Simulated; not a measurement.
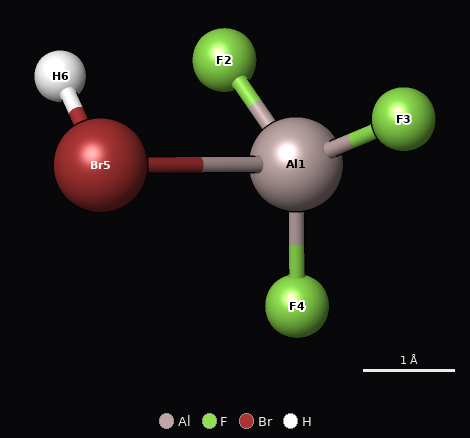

Fig. 1: The input geometry (ball-and-stick view, seen at a tilt; atoms are numbered from 1 in the order of the input). Sticks mark near contacts. Bond lengths as drawn: Al–Br 2.70 Å, Al–F 1.66 to 1.67 Å and Br–H 1.44 Å.

## Run report: AlHBrF3, nudged elastic band

AlHBrF3, computed with RKS B3LYP/def2-SVP.

One setting was made poor on purpose. It belongs to a series of runs on one base structure; here: band between the two ends. Figures and captions count atoms from 1; the log counts them from 0 in places.

**The input**
```yaml
crystal:
  periodic: [false, false, false]
  atoms:
    - { symbol: Al, position_ang: [0.005088, 0.0215, 0.048884] }
    - { symbol: F, position_ang: [0.002229, 0.468063, 1.654474] }
    - { symbol: F, position_ang: [1.422133, 0.133952, -0.798756] }
    - { symbol: F, position_ang: [-1.427374, 0.049501, -0.779647] }
    - { symbol: Br, position_ang: [0.087303, -2.540642, 0.891691] }
    - { symbol: H, position_ang: [0.076321, -1.889774, 2.172255] }
basis:
  gaussian: { orbitals: def2-SVP }
hamiltonian:
  xc: b3lyp
neb:
  order_check: false
  images: 7
  f_tol: 0.05
  max_iterations: 50
  initial_path: linear
  final_atoms:
    - { symbol: Al, position_ang: [0.01935471, -0.47883237, -0.09800028] }
    - { symbol: F, position_ang: [0.01758808, -0.01850941, 1.82285397] }
    - { symbol: F, position_ang: [1.42818583, 0.2116913, -0.62563888] }
    - { symbol: F, position_ang: [-1.4354882, 0.12680579, -0.60524365] }
    - { symbol: Br, position_ang: [0.08968783, -2.68886248, 0.52273684] }
    - { symbol: H, position_ang: [0.04637175, -0.90969283, 2.172193] }
```

Launched with:
```bash
dft run input.yaml --threads 2 --pin off --max-ram 3072MiB --backend cpu --events-out ev --progress --plain --runs-dir out
```

**Output**
```
Engine: dft, x86_64-unknown-linux-gnu
Functional definition: B3LYP
  parameter a0 = 0.2
  parameter ax = 0.72
  parameter ac = 0.81
  exchange = (1 - a0 - ax)*slater_x + ax*b88_x + a0*exact_x
  correlation = (1 - ac)*vwn_rpa_c + ac*lyp_c
956 factors; integrals over basis functions are off by at most 3.4e-4 eV
mean field evaluation 1: about -84795.0327 eV, gradient 6.1e1 eV
mean field evaluation 2: about -84785.0316 eV, gradient 1.0e2 eV
mean field evaluation 4: about -84800.6795 eV, gradient 9.0e-1 eV
mean field evaluation 8: about -84800.6969 eV, gradient 1.8e-2 eV
mean field -84800.69686842 eV, -3116.3681299375 hartree, gradient 4.4e-5 eV, S^2 0.000000; 0 other end points of the search recorded, 0 dependent functions left out
the calculation of the forces begins
reference -84800.69711550 eV, -3116.3681390176 hartree; 38, 38 occupied and 59, 59 virtual orbitals, 956 factors
958 factors; integrals over basis functions are off by at most 1.5e-3 eV
mean field evaluation 16: about -84787.9761 eV, gradient 9.3e1 eV
mean field -84800.80197896 eV, -3116.3719926786 hartree, gradient 6.6e-5 eV, S^2 0.000000; 0 other end points of the search recorded, 0 dependent functions left out
[... from here on the field's lines of each further geometry are left out, up to the last ...]
NEB iter   1: max|band force component| = 2.650e0 eV/Å  barrier→ = 1.1214 eV  barrier← = 1.2265 eV  Δτ_max = 0.1996 Å  (223 SCF iters)
NEB iter   2: max|band force component| = 2.368e0 eV/Å  barrier→ = 0.6270 eV  barrier← = 0.7322 eV  Δτ_max = 0.2000 Å  (196 SCF iters)
NEB iter   3: max|band force component| = 1.092e0 eV/Å  barrier→ = 0.1971 eV  barrier← = 0.3022 eV  Δτ_max = 0.1228 Å  (194 SCF iters)
NEB iter   4: max|band force component| = 8.602e-1 eV/Å  barrier→ = 0.1686 eV  barrier← = 0.2738 eV  Δτ_max = 0.0284 Å  (193 SCF iters)
NEB iter   5: max|band force component| = 4.037e-1 eV/Å  barrier→ = 0.1490 eV  barrier← = 0.2541 eV  CI = image 4  Δτ_max = 0.0488 Å  (194 SCF iters)
NEB iter   6: max|band force component| = 3.301e-1 eV/Å  barrier→ = 0.1621 eV  barrier← = 0.2672 eV  CI = image 4  Δτ_max = 0.0195 Å  (193 SCF iters)
NEB iter   7: max|band force component| = 9.414e-2 eV/Å  barrier→ = 0.1637 eV  barrier← = 0.2688 eV  CI = image 4  Δτ_max = 0.0040 Å  (191 SCF iters)
the calculation of the forces begins
reference -84800.78841227 eV, -3116.3714941121 hartree; 38, 38 occupied and 59, 59 virtual orbitals, 958 factors
956 factors; integrals over basis functions are off by at most 1.3e-3 eV
mean field evaluation 576: about -84800.5332 eV, gradient 1.6e-4 eV
mean field -84800.53319199 eV, -3116.3621149399 hartree, gradient 1.7e-5 eV, S^2 0.000000; 1 other end points of the search recorded, 0 dependent functions left out
the calculation of the forces begins
reference -84800.53343470 eV, -3116.3621238590 hartree; 38, 38 occupied and 59, 59 virtual orbitals, 956 factors
NEB iter   8: max|band force component| = 3.447e-2 eV/Å  barrier→ = 0.1637 eV  barrier← = 0.2688 eV  CI = image 4  Δτ_max = 0.0000 Å  (334 SCF iters)
```

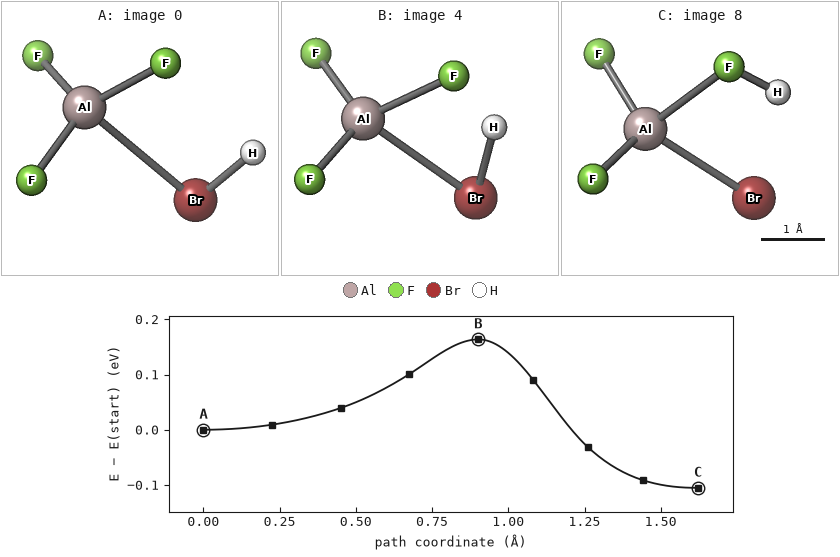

Fig. 2: Images of the last band (counted from 0; ball-and-stick, seen at a tilt) above the energy along the path; the line is a cubic interpolation that uses the forces. The highest image is number 4, 0.164 eV above the start and 0.269 eV above the end (the climbing image); the end lies 0.105 eV below the start. The path is 1.62 Å long. The band converged in 8 iterations.

```
Total energy: -84800.53343470 eV, -3116.3621238590 hartree
Atom 0 at     0.012488    -0.230952     0.029162 Å, force     0.001152    -0.000483    -0.004189 eV/Å
Atom 1 at     0.017122     0.030682     1.781174 Å, force    -0.001518     0.002897     0.007682 eV/Å
Atom 2 at     1.436652     0.188057    -0.695499 Å, force     0.000623    -0.001621    -0.000773 eV/Å
Atom 3 at    -1.443688     0.101414    -0.676511 Å, force    -0.000986    -0.000465     0.000116 eV/Å
Atom 4 at     0.087355    -2.573401     0.888883 Å, force     0.000145     0.007053     0.004280 eV/Å
Atom 5 at     0.055771    -1.273199     1.861690 Å, force     0.000583    -0.007381    -0.007115 eV/Å
Dipole moment:     0.011994    -0.334773     0.333150 e Å
this run last wrote the band of iteration 8 to [file]
```

**The last band as extended XYZ (Å, eV, eV/Å)**
```
6
Properties=species:S:1:pos:R:3:forces:R:3 image=0 energy=-84800.69687
Al    0.0051    0.0215    0.0489   -0.0008  -0.0041   0.0017
F     0.0022    0.4681    1.6545    0.0006   0.0023   0.0002
F     1.4221    0.1340   -0.7988   -0.0005  -0.0006   0.0006
F    -1.4274    0.0495   -0.7796    0.0009  -0.0010   0.0002
Br    0.0873   -2.5406    0.8917   -0.0002   0.0040  -0.0030
H     0.0763   -1.8898    2.1723    0.0000  -0.0005   0.0003
6
Properties=species:S:1:pos:R:3:forces:R:3 image=1 energy=-84800.68766
Al    0.0063   -0.0188    0.0544   -0.0006   0.0126  -0.0160
F     0.0057    0.3658    1.6825   -0.0009   0.0413   0.0150
F     1.4288    0.1379   -0.7754   -0.0100  -0.0019  -0.0146
F    -1.4339    0.0527   -0.7563    0.0097  -0.0013  -0.0150
Br    0.0879   -2.5683    0.9064   -0.0003   0.0126  -0.0028
H     0.0709   -1.7267    2.0773    0.0020  -0.0633   0.0334
6
Properties=species:S:1:pos:R:3:forces:R:3 image=2 energy=-84800.65741
Al    0.0079   -0.0664    0.0584   -0.0021   0.0637   0.0275
F     0.0092    0.2618    1.7129   -0.0027   0.0915  -0.0192
F     1.4349    0.1473   -0.7478   -0.0097  -0.0100  -0.0314
F    -1.4401    0.0613   -0.7285    0.0099  -0.0091  -0.0317
Br    0.0885   -2.5866    0.9232    0.0003  -0.0032  -0.0093
H     0.0654   -1.5748    1.9707    0.0043  -0.1329   0.0641
6
Properties=species:S:1:pos:R:3:forces:R:3 image=3 energy=-84800.59603
Al    0.0100   -0.1401    0.0551   -0.0039   0.1510   0.0303
F     0.0133    0.1459    1.7451   -0.0067   0.1742  -0.0363
F     1.4366    0.1651   -0.7204    0.0005  -0.0249  -0.0319
F    -1.4426    0.0785   -0.7010    0.0011  -0.0243  -0.0309
Br    0.0883   -2.5800    0.9240    0.0004  -0.0115   0.0405
H     0.0601   -1.4268    1.8862    0.0087  -0.2644   0.0282
6
Properties=species:S:1:pos:R:3:forces:R:3 image=4 energy=-84800.53319
Al    0.0125   -0.2310    0.0292    0.0012  -0.0005  -0.0042
F     0.0171    0.0307    1.7812   -0.0015   0.0029   0.0077
F     1.4367    0.1881   -0.6955    0.0006  -0.0016  -0.0008
F    -1.4437    0.1014   -0.6765   -0.0010  -0.0005   0.0001
Br    0.0874   -2.5734    0.8889    0.0001   0.0071   0.0043
H     0.0558   -1.2732    1.8617    0.0006  -0.0074  -0.0071
6
Properties=species:S:1:pos:R:3:forces:R:3 image=5 energy=-84800.60615
Al    0.0145   -0.3032   -0.0064    0.0094  -0.3267  -0.1267
F     0.0190   -0.0347    1.8114    0.0070  -0.2459   0.1262
F     1.4368    0.2025   -0.6781   -0.0098   0.0454   0.0388
F    -1.4441    0.1163   -0.6594    0.0074   0.0468   0.0392
Br    0.0873   -2.5868    0.8262    0.0000  -0.0425  -0.2197
H     0.0522   -1.1516    1.8952   -0.0140   0.5230   0.1422
6
Properties=species:S:1:pos:R:3:forces:R:3 image=6 energy=-84800.72847
Al    0.0166   -0.3806   -0.0465    0.0055  -0.2605  -0.1240
F     0.0189   -0.0489    1.8284    0.0007  -0.0162   0.0796
F     1.4333    0.2121   -0.6598   -0.0167   0.0269   0.0379
F    -1.4412    0.1253   -0.6409    0.0167   0.0282   0.0379
Br    0.0885   -2.6121    0.7383    0.0006  -0.0618  -0.2373
H     0.0496   -1.0532    1.9695   -0.0068   0.2834   0.2058
6
Properties=species:S:1:pos:R:3:forces:R:3 image=7 energy=-84800.78818
Al    0.0193   -0.4438   -0.0805    0.0000  -0.0759  -0.0183
F     0.0153   -0.0249    1.8257    0.0007   0.0312   0.0012
F     1.4312    0.2075   -0.6463   -0.0071   0.0041   0.0105
F    -1.4365    0.1184   -0.6304    0.0067   0.0058   0.0082
Br    0.0906   -2.6467    0.6496    0.0018  -0.0347  -0.0986
H     0.0458   -0.9680    2.0708   -0.0022   0.0696   0.0970
6
Properties=species:S:1:pos:R:3:forces:R:3 image=8 energy=-84800.80198
Al    0.0198   -0.4927   -0.1011   -0.0057  -0.0092   0.0103
F     0.0166    0.0098    1.8091    0.0016  -0.0145  -0.0020
F     1.4289    0.1862   -0.6428    0.0083   0.0101  -0.0060
F    -1.4348    0.1014   -0.6226   -0.0039   0.0068  -0.0057
Br    0.0900   -2.6885    0.5682   -0.0002  -0.0004   0.0059
H     0.0452   -0.8735    2.1781   -0.0002   0.0073  -0.0026
```

**Key numbers**

| quantity | value |
| --- | --- |
| outcome | converged |
| highest image above the start | 0.164 eV |
| highest image above the end | 0.269 eV |
| hardware | 2 threads of Intel Xeon @ 2.50GHz (Skylake/Cascade Lake), 32 GiB of memory available, shared host |
| wall time | 4.2 min (CPU time 8 min) |
| peak memory | 0.24 GiB |

**Remarks**

A deliberately poor setting: straight start. Whether the highest image is a saddle point, and of what order, was not checked.
